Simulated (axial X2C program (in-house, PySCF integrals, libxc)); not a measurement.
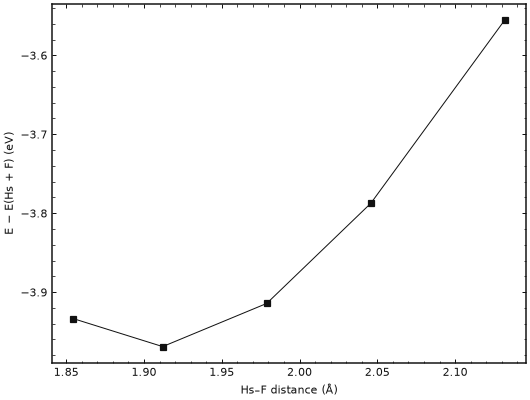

Energy at 5 bond lengths, for one set of occupations held fixed; the line joins the points. The lowest point is at 1.91 Å; the points are too few or too rough near it for spectroscopic constants. The lowest point lies 3.97 eV below Hs + F.

HsF: relativistic diatomic calculation

HsF, single determinant with Ω = 5/2. Computed at this level: PBE50, two-component X2C with atomic mean-field Coulomb and Gaunt terms, Hs dyall-cv3z, F dyall-av3z (cores contracted) (axial X2C program (in-house, PySCF integrals, libxc)).

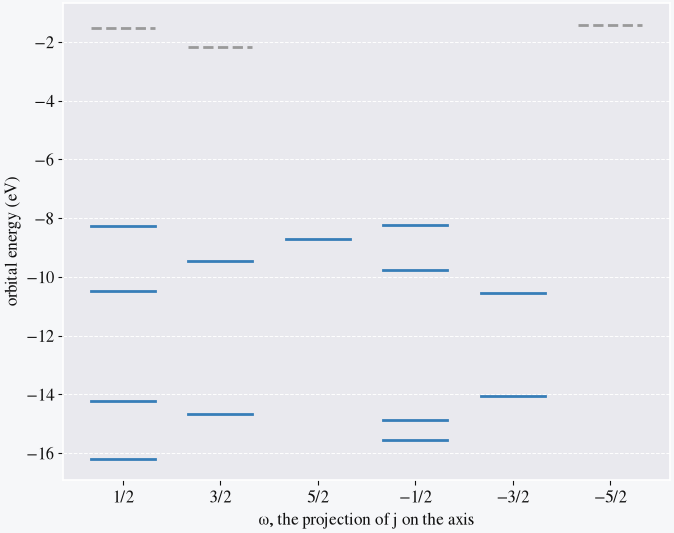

Orbital energies near the frontier at 1.91 Å, filled (solid) and empty (dashed). The highest filled spinor (−1/2; 56 % Hs s, 23 % Hs d) lies at −8.22 eV, the lowest empty one (3/2; 93 % Hs d, 2 % F p) at −2.17 eV.

These pictures come from the run below.

### Input
```
{"zs": [108, 9], "q": 0, "bas": ["dyall-cv3z", "dyall-av3z"], "levels": ["PBE0", "HF", "PBE50"], "cc": true, "r0": 1.98, "thr": -2.0, "nmax": 90, "npts": 10, "nst": 2, "ntry": 6}
```

The line is the task of a batch: nuclear charges, charge, bases, the levels to run, a first guess of the distance and further settings. This report covers PBE50 with spin-orbit coupling. The log is that of the reference distance 1.912 Å.

Launched within a batch (the task file carries these settings):
```bash
python <driver script> task.json out
```

### Log
```
two-component X2C + atomic mean field  PBE50
basis functions 275  fitting functions 1215  grid points 5078
iter        total energy     max residual
   1     -42874.115829762     6.34e-01
   2     -42874.123116599     6.71e-03
   3     -42874.122936835     7.72e-03
   4     -42874.123764063     1.48e-03
   5     -42874.123850157     1.31e-03
   6     -42874.123909044     1.15e-03
   7     -42874.124035112     9.86e-04
   8     -42874.124151258     7.51e-04
   9     -42874.124292880     4.26e-04
  10     -42874.124335698     2.32e-04
  11     -42874.124350841     1.25e-04
  12     -42874.124353856     6.41e-05
  13     -42874.124354205     3.74e-05
  14     -42874.124354313     1.99e-05
  15     -42874.124354344     9.68e-06
  16     -42874.124354350     2.76e-06
  17     -42874.124354350     1.30e-06
converged
one-electron -58236.05650263  Coulomb 15824.11751590  exact exchange -332.45725660  xc functional -344.15954611  nuclear repulsion 269.01686664  atomic mean-field constant -54.58543155
```

### The points of the curve

```
R (Å)    E (hartree)  dipole (D; origin at the first atom, positive when the second is positive)  highest filled (eV)  lowest empty (eV)
1.855  −42874.123054                                                                       −1.07                −8.07              −2.01
1.912  −42874.124354                                                                       −1.45                −8.22              −2.17
1.979  −42874.122344                                                                       −1.91                −8.33              −2.34
2.046  −42874.117683                                                                       −2.40                −8.43              −2.49
2.132  −42874.109152                                                                       −3.03                −8.55              −2.68
```

### Results in brief

- outcome: converged
- hardware: 1 thread of Intel Xeon (Sapphire Rapids), 10 GiB of memory available, shared host
- wall time: 13 s

### Notes

Caveats: 5 of the 10 points asked for were kept.
